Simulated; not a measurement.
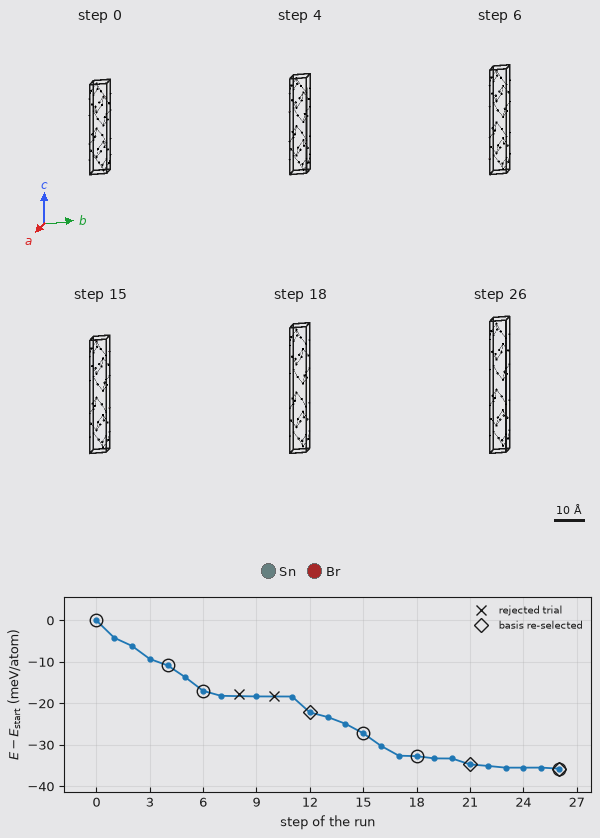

Frames of a relaxation of a crystal of Sn$_{3}$Br$_{2}$ (built on the corundum_167 type), marked on the history of the run. A ball-and-stick model of the conventional cell (3 times the calculation's cell), seen slightly off an axis. Lengths and directions refer to the drawn axes.

Case: anti-corundum type (R-3c, No. 167).

Computed with DFT PBE, scalar-relativistic, plane waves, PAW. Set-up: plane-wave cutoff 420 eV; k-point mesh 6 × 6 × 6; occupations gaussian; smearing width 0.1 eV; no spin polarisation; cell and atoms relaxed; force threshold 0.01 eV/Å; at most 80 steps.

Q: Describe the path.

A: After 21 accepted moves (26 points after the start) the energy has fallen by 35.7 meV per atom. The largest force component goes from 0.11 to 0.0001 eV/Å. Pressure: −0.26 GPa at the start and 0.00 GPa at the end. The line search rejected the trial steps at points 8, 10 of the run, counted from 0. At 3 points the geometry stayed and the basis and grid were re-selected for the new cell (energy shift of 3.8 meV per atom at most each time). The largest moves relative to the cell, 1.11 Å, are those of Br atoms. Largest moves by element: Br 1.11 Å, Sn 0.07 Å. Cell: a = b 5.981 → 5.712 Å (−4.5 %), c 31.035 → 45.597 Å (+46.9 %). Volume +34.0 %. Near-neighbour distances that change, for instance: Br–Sn 3.093 → 3.028 Å. Bond angles that change, for instance: Br–Sn–Br 144.8° → 148.4°, Sn–Br–Sn 66.7° → 63.6°. The space group stays R-3c (No. 167). Energy changes below include the shifts from bases selected anew. From step 0 to 4: Br atoms move most (0.18 Å), volume +3.5 %, energy −10.8 meV per atom. From step 4 to 6: Br atoms move most (0.23 Å), volume +7.0 %, energy −6.1 meV per atom. From step 6 to 15: Br atoms move most (0.17 Å), volume +5.7 %, energy −10.2 meV per atom. From step 15 to 18: Br atoms move most (0.26 Å), volume +10.0 %, energy −5.5 meV per atom. From step 18 to 26: Br atoms move most (0.11 Å), volume +4.1 %, energy −3.0 meV per atom.

| step | E − E(0), meV/atom | largest force component, eV/Å | pressure, GPa | volume, Å³/atom | note |
| --- | --- | --- | --- | --- | --- |
| 0 | 0.00 | 0.1136 | -0.26 | 32.053 |  |
| 1 | -4.17 | 0.1302 | 0.05 | 31.747 |  |
| 2 | -6.13 | 0.0747 | 0.27 | 31.764 |  |
| 3 | -9.28 | 0.0933 | 0.45 | 32.623 |  |
| 4 | -10.83 | 0.0297 | 0.15 | 33.166 |  |
| 5 | -13.70 | 0.0414 | 0.10 | 34.456 |  |
| 6 | -16.97 | 0.0510 | 0.12 | 35.490 |  |
| 7 | -18.17 | 0.0334 | 0.01 | 36.214 |  |
| 8 | -17.80 | 0.0575 | -0.25 | 36.290 | rejected |
| 9 | -18.31 | 0.0068 | -0.01 | 36.215 |  |
| 10 | -18.28 | 0.0301 | -0.04 | 35.986 | rejected |
| 11 | -18.33 | 0.0004 | 0.00 | 36.128 |  |
| 12 | -22.16 | 0.0024 | 0.17 | 36.128 | same geometry, new basis |
| 13 | -23.28 | 0.0041 | 0.17 | 36.409 |  |
| 14 | -24.90 | 0.0109 | 0.14 | 36.858 |  |
| 15 | -27.19 | 0.0081 | 0.14 | 37.505 |  |
| 16 | -30.23 | 0.0151 | 0.14 | 38.436 |  |
| 17 | -32.60 | 0.0063 | 0.14 | 39.467 |  |
| 18 | -32.71 | 0.0535 | -0.13 | 41.266 |  |
| 19 | -33.25 | 0.0082 | -0.01 | 40.766 |  |
| 20 | -33.27 | 0.0018 | 0.00 | 40.674 |  |
| 21 | -34.70 | 0.0013 | 0.05 | 40.674 | same geometry, new basis |
| 22 | -35.06 | 0.0049 | 0.03 | 41.132 |  |
| 23 | -35.48 | 0.0137 | 0.04 | 42.482 |  |
| 24 | -35.48 | 0.0056 | 0.02 | 42.811 |  |
| 25 | -35.47 | 0.0003 | 0.00 | 42.945 |  |
| 26 | -35.72 | 0.0001 | 0.00 | 42.945 | same geometry, new basis |

Limits of the set-up: without a dispersion correction the spacing of layers or molecules that only dispersion holds together is unreliable.

The PBE cell relaxation behind this (10 atoms in its input) took 18 min of wall time on one thread of Intel Xeon 6975P-C (Granite Rapids), with a peak memory of 1 GiB. Launch command: `dft run input.yaml --threads 1 --pin off --max-ram 2560MiB --backend cpu --events-out ev --progress --plain --runs-dir out`. The host was shared, so the time is rough. The program was a development build.
